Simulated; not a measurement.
**C4H12Cl4Ga2N2 ((Cl2Ga-mu-NMe2)2) (charge +1, doublet): density, localisation and related maps**

The calculation's input:

```
crystal:
  periodic: [false, false, false]
  atoms:
    - {symbol: Ga, position_ang: [0.392915, -0.207882, -1.413889]}
    - {symbol: Cl, position_ang: [-1.071577, -1.174653, -2.609354]}
    - {symbol: Cl, position_ang: [1.877764, 1.132090, -2.126959]}
    - {symbol: N, position_ang: [-0.928610, 1.234140, -0.220712]}
    - {symbol: C, position_ang: [-0.448581, 2.596916, -0.170190]}
    - {symbol: C, position_ang: [-2.344136, 1.127094, -0.493725]}
    - {symbol: Ga, position_ang: [-0.169956, -0.116064, 1.467574]}
    - {symbol: Cl, position_ang: [0.953806, 1.282957, 2.602750]}
    - {symbol: Cl, position_ang: [-1.988034, -1.025068, 2.081383]}
    - {symbol: N, position_ang: [0.895075, -1.191660, 0.212720]}
    - {symbol: C, position_ang: [0.452068, -2.617953, 0.171681]}
    - {symbol: C, position_ang: [2.359586, -1.107797, 0.496182]}
    - {symbol: H, position_ang: [-1.006527, 3.154795, 0.605911]}
    - {symbol: H, position_ang: [0.625674, 2.641177, 0.038131]}
    - {symbol: H, position_ang: [-0.667364, 3.099756, -1.131515]}
    - {symbol: H, position_ang: [-2.910778, 1.678789, 0.280575]}
    - {symbol: H, position_ang: [-2.571492, 1.623195, -1.456632]}
    - {symbol: H, position_ang: [-2.673405, 0.083081, -0.524649]}
    - {symbol: H, position_ang: [1.002434, -3.155500, -0.615721]}
    - {symbol: H, position_ang: [0.659439, -3.099487, 1.139660]}
    - {symbol: H, position_ang: [-0.623686, -2.680637, -0.036513]}
    - {symbol: H, position_ang: [2.686224, -0.060452, 0.526623]}
    - {symbol: H, position_ang: [2.578101, -1.580438, 1.466077]}
    - {symbol: H, position_ang: [2.921080, -1.636385, -0.289408]}
basis:
  gaussian: {orbitals: def2-TZVP, fitting: {mean_field: def2-universal-jkfit}, initial_orbitals: start.molden}
total_charge: 1
magnetization: {spin_polarized: true, initial_magnetization: 1}
hamiltonian: {xc: pbe0, dispersion: d4}
scf: {omitted_lower_state_checks: [starts]}
output: {orbitals: {seedname: orbitals}}
```

Run with:

```sh
dft run in.yaml --threads 2 --pin off --events-out ev --progress --plain --max-ram 32768MiB --backend cuda --devices 0, --max-vram 18GiB
```

Geometry: r2SCAN-D4/def2-SVP.

Computed with UKS PBE0-D4/def2-TZVP.

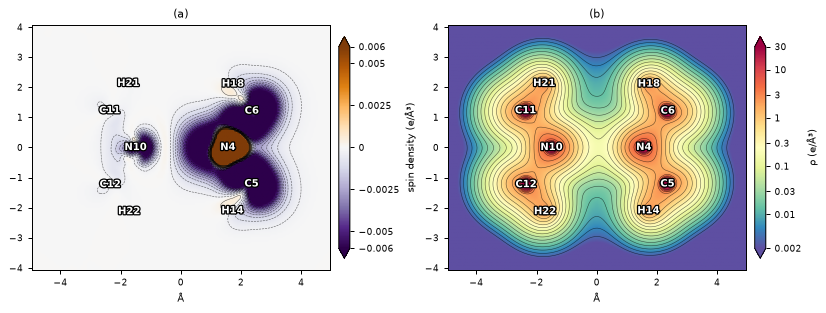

Figure 1. (a) spin density (α minus β); (b) electron density on the plane of atoms C11, N10 and C12.

What does the map show?

Answer. The section cuts through N, C and H sites.
C–N (1.45 Å): ρ is about 2 e/Å³ halfway.
C–H (1.10 Å): the density is about 2.1 e/Å³ at the midpoint.
C–N (1.49 Å): ρ at the midpoint is about 1.7 e/Å³.
The unpaired spin (1 electron) lies mostly on N4 (about 0.6), in electrons by Hirshfeld's partition.

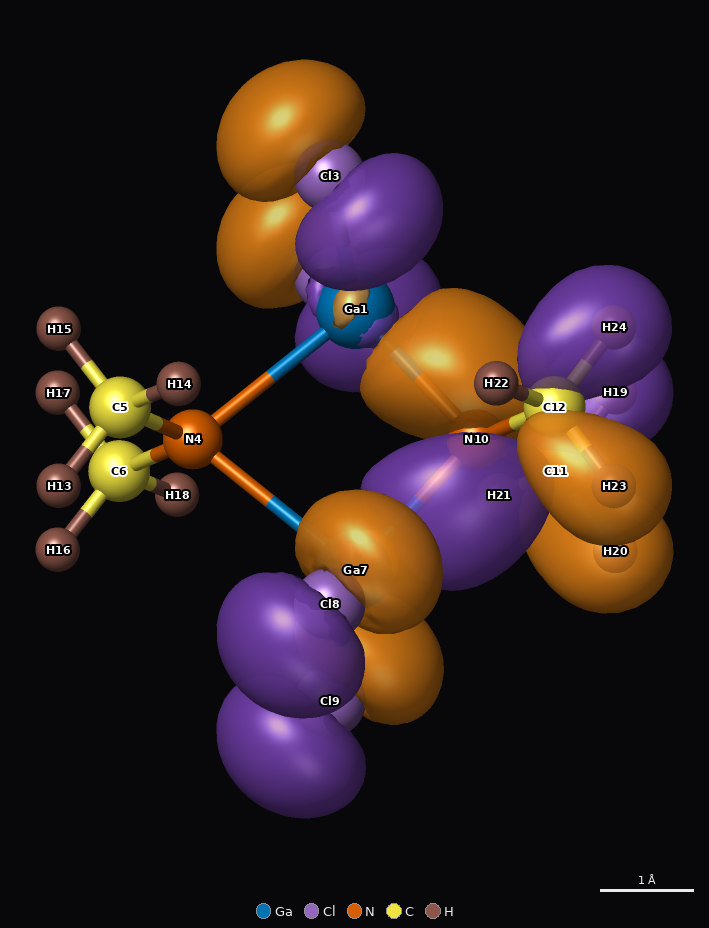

Figure 2. The HOMO (β) at ±0.08 Å⁻³ᐟ² (orange and purple are the two phases), seen from one side.

Describe this orbital and give its energy.

Answer. Its weight (Hirshfeld) is mainly on N10 (about 25 %), Cl2 (about 10 %), Cl8 (about 10 %), Cl3 (about 10 %) and Cl9 (about 10 %). Its energy is −12.67 eV.

Run time: the PBE0-D4/def2-TZVP single point behind this (24 atoms in its input) took 13 s of wall time on one NVIDIA H100 GPU, with 2 threads of AMD EPYC 7R13. The host and GPU were shared, and the program was a development build.
